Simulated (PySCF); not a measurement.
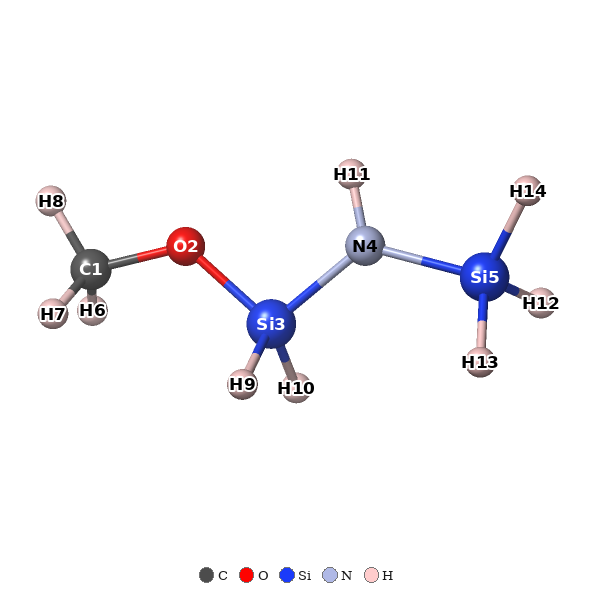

The computed structure is the end point of a GFN2-xTB optimisation. No frequency run is at hand to confirm it as a minimum. Properties computed with B3LYP/pcJ-1 indirect spin-spin coupling, non-relativistic, gas phase (PySCF 2.14.0). Isotopes: 13C, 1H, 15N, 17O, 29Si.

Give the spin–spin coupling constants of these pairs, with the number of bonds between them: Si3/N4, Si3/H10, N4/H11, Si3/Si5, N4/H13, N4/H10, Si5/H11, O2/Si5, Si3/H13.

```tsv
pair	bonds apart	J (Hz)
Si3, N4	1	20.3
Si3, H10	1	−229.5
N4, H11	1	−81.8
Si3, Si5	2	7.7
N4, H13	2	−6.4
N4, H10	2	−6.3
Si5, H11	2	1.2
O2, Si5	3	4.4
Si3, H13	3	−1.3
```

The geometry is semi-empirical. Around Si such bond lengths and angles can be off by a tenth of an ångström or more and by several degrees, and values that hang on the shape move with them.

The B3LYP/pcJ-1 indirect spin-spin coupling run behind this (14 atoms in its input) took 47 s on one thread of Arm Neoverse V1, with a peak memory of 0.98 GiB. The host was shared with other jobs, which can slow a run.
